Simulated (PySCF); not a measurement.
Single-point calculation, with input and output: TaH₆O₅

TaH₆O₅ (Ta(O)2(H2O)3), multiplicity 2, computed with UKS PBE0, Ta def2-SVP with ECP60, O def2-SVP, H def2-SVP; non-relativistic Hamiltonian with a scalar-relativistic core potential; density fitting (PySCF 2.14.0).

Some settings of this run were made unusual or wrong on purpose.

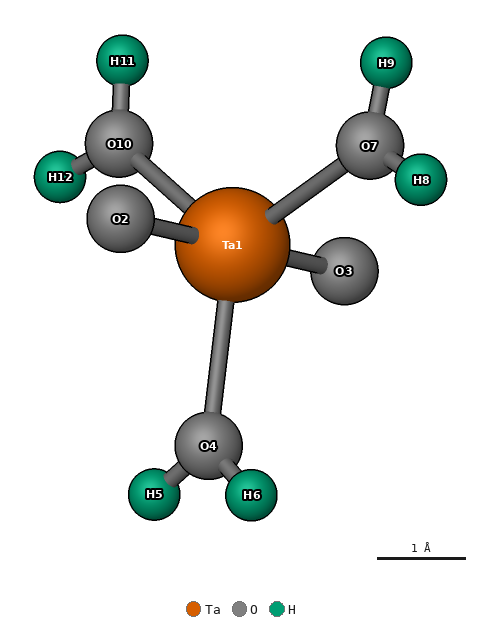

Fig. 1: The input geometry (ball-and-stick view, seen at a tilt; atoms are numbered from 1 in the order of the input). Sticks mark near contacts.

What the run reported

```tsv
quantity	value
outcome	converged
total energy	−436.024964 hartree
⟨S²⟩	0.755
largest force (length of the vector)	0.962 eV/Å
dipole moment	0.51 D
hardware	4 threads of AMD EPYC (Zen 3), 32 GiB of memory available, shared host
wall time	14 s (CPU time 54 s)
peak memory	2.8 GiB
```

Diagnosis

Some settings of this run were drawn to be unusual or wrong. It converged; results that depend on the unusual settings are not reference values.

Input file
```python
mol = gto.M(atom='''
Ta     0.00000    -0.00000    -0.00000
O      0.00000     0.00000     1.84342
O     -0.00000    -0.00000    -1.84342
O      2.32035    -0.00003    -0.00000
H      2.88729    -0.77766     0.00000
H      2.88730     0.77759    -0.00000
O     -1.16015     2.00949    -0.00000
H     -0.77017     2.88929    -0.00000
H     -2.11707     2.11168    -0.00000
O     -1.16020    -2.00947     0.00000
H     -2.11711    -2.11164     0.00000
H     -0.77024    -2.88927     0.00000''',
    basis={'Ta': 'def2-SVP', 'O': 'def2-SVP', 'H': 'def2-SVP'},
    ecp={'Ta': 'def2-SVP'},
    charge=0, spin=1)
mf = dft.UKS(mol, xc='PBE0')
mf.grids.atom_grid = (50, 194)  # f atoms: at least (60, 302), unpruned
mf = mf.density_fit()  # Ta def2-universal-JKFIT, O def2-universal-JKFIT, H def2-universal-JKFIT
mf.conv_tol = 1e-08; mf.max_cycle = 69
mf.kernel(dm0)
```

The script is an equivalent of the set-up of the self-consistent field. The run itself was carried out by a driver, which started from the orbitals of the step before it where there was one and computed the further properties.

Command:
```bash
OMP_NUM_THREADS=4 python <driver script>
```

Log
```
init E= -396.520759388183
cycle= 1 E= -335.224056743918  delta_E= 61.3  |g|= 7.71  |ddm|= 33.7
cycle= 2 E= -315.303511289647  delta_E= 19.9  |g|= 6.74  |ddm|= 41.2
  HOMO = -0.289351070275  LUMO = -0.274493812138  gap/eV = 0.40429
cycle= 3 E= -394.645461751372  delta_E= -79.3  |g|= 6.43  |ddm|= 27.9
  HOMO = -0.334005456639  LUMO = -0.329623221107  gap/eV = 0.11925
cycle= 4 E= -431.440237860975  delta_E= -36.8  |g|= 3.22  |ddm|= 7.26
  HOMO = -0.520647339907  LUMO = -0.516670067027  gap/eV = 0.10823
cycle= 5 E= -417.308185360509  delta_E= 14.1  |g|= 4.68  |ddm|= 6.34
  HOMO = -0.429885166988  LUMO = -0.422816758918  gap/eV = 0.19234
cycle= 6 E= -421.83954437461  delta_E= -4.53  |g|= 4.12  |ddm|= 3.06
  HOMO = -0.427413922327  LUMO = -0.422692273828  gap/eV = 0.12848
cycle= 7 E= -422.153258915278  delta_E= -0.314  |g|= 4.09  |ddm|= 1.26
  HOMO = -0.42637188807  LUMO = -0.422170488182  gap/eV = 0.11433
cycle= 8 E= -422.126164261432  delta_E= 0.0271  |g|=  4.1  |ddm|= 0.032
  HOMO = -0.430033441872  LUMO = -0.405621891079  gap/eV = 0.66427
cycle= 9 E= -422.101390894774  delta_E= 0.0248  |g|= 4.09  |ddm|= 0.277
cycle= 10 E= -423.922372204293  delta_E= -1.82  |g|= 3.99  |ddm|= 1.51
  HOMO = -0.401780782109  LUMO = -0.396151095572  gap/eV = 0.15319
cycle= 11 E= -424.094069506924  delta_E= -0.172  |g|= 3.99  |ddm|= 0.114
  HOMO = 0.0541390051009  LUMO = 0.0578751690988  gap/eV = 0.10167
cycle= 12 E= -434.070341374197  delta_E= -9.98  |g|=  1.9  |ddm|= 5.58
  HOMO = -0.18067844909  LUMO = -0.170633305374  gap/eV = 0.27334
cycle= 13 E= -435.782961944945  delta_E= -1.71  |g|= 0.728  |ddm|= 4.12
  HOMO = -0.117165338369  LUMO = -0.050751595334  gap/eV = 1.80721
cycle= 14 E= -435.988434850783  delta_E= -0.205  |g|= 0.274  |ddm|= 0.66
  HOMO = -0.130593411746  LUMO = -0.0317756528561  gap/eV = 2.68897
cycle= 15 E= -436.022270050956  delta_E= -0.0338  |g|= 0.0639  |ddm|= 0.256
  HOMO = -0.124589550459  LUMO = -0.0248800188153  gap/eV = 2.71323
cycle= 16 E= -436.024364232274  delta_E= -0.00209  |g|= 0.0309  |ddm|= 0.081
  HOMO = -0.12517279393  LUMO = -0.0239288229483  gap/eV = 2.75499
cycle= 17 E= -436.024845766637  delta_E= -0.000482  |g|= 0.0115  |ddm|= 0.0471
  HOMO = -0.124504877218  LUMO = -0.0241065501765  gap/eV = 2.73198
cycle= 18 E= -436.024927485014  delta_E= -8.17e-05  |g|= 0.00312  |ddm|= 0.0205
  HOMO = -0.124702492273  LUMO = -0.0242734965789  gap/eV = 2.73281
cycle= 19 E= -436.024945394225  delta_E= -1.79e-05  |g|= 0.0016  |ddm|= 0.0143
  HOMO = -0.124751720966  LUMO = -0.0242446525592  gap/eV = 2.73494
cycle= 20 E= -436.024958427473  delta_E= -1.3e-05  |g|= 0.000769  |ddm|= 0.0178
  HOMO = -0.124743149086  LUMO = -0.0241864862629  gap/eV = 2.73629
cycle= 21 E= -436.024962948836  delta_E= -4.52e-06  |g|= 0.000377  |ddm|= 0.0144
  HOMO = -0.124723519827  LUMO = -0.0241887123923  gap/eV = 2.73569
cycle= 22 E= -436.024963359534  delta_E= -4.11e-07  |g|= 0.000225  |ddm|= 0.00321
  HOMO = -0.124716529699  LUMO = -0.0241975374346  gap/eV = 2.73526
cycle= 23 E= -436.024963570329  delta_E= -2.11e-07  |g|= 9.06e-05  |ddm|= 0.0028
  HOMO = -0.124713525297  LUMO = -0.0242000450735  gap/eV = 2.73511
cycle= 24 E= -436.024963631999  delta_E= -6.17e-08  |g|= 5.06e-05  |ddm|= 0.00172
  HOMO = -0.124719535744  LUMO = -0.0242045162608  gap/eV = 2.73515
cycle= 25 E= -436.024963641599  delta_E= -9.6e-09  |g|= 1.63e-05  |ddm|= 0.000615
  HOMO = -0.12471447262  LUMO = -0.0242031777645  gap/eV = 2.73505
```

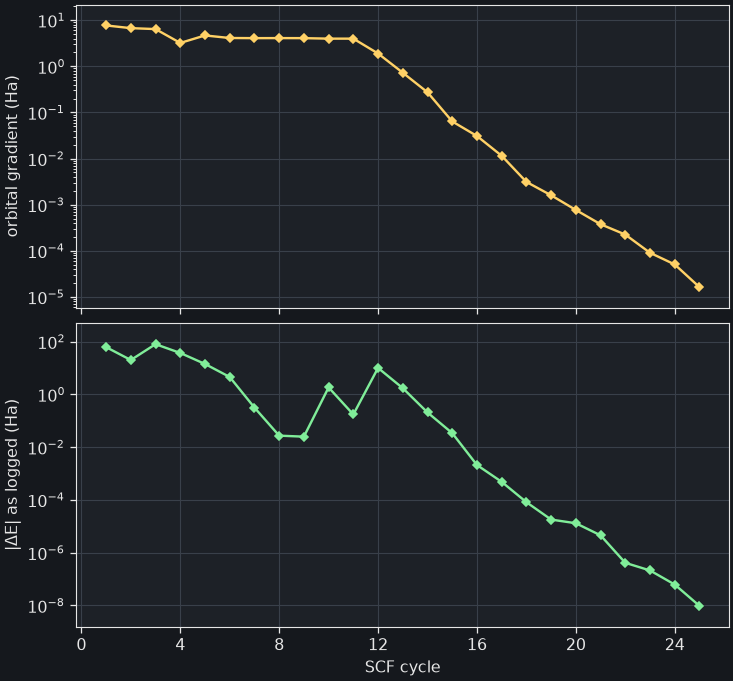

Fig. 2: Convergence of the self-consistent field: orbital gradient and size of the energy change against the SCF cycle. The residual lingers near 4 from about step 1 to 11 before it falls again.

```
Extra cycle  E= -436.024963642582  delta_E= -9.83e-10  |g|= 1.51e-05  |ddm|= 0.000105
converged SCF energy = -436.024963642582  <S^2> = 0.75513051  2S+1 = 2.005124
```
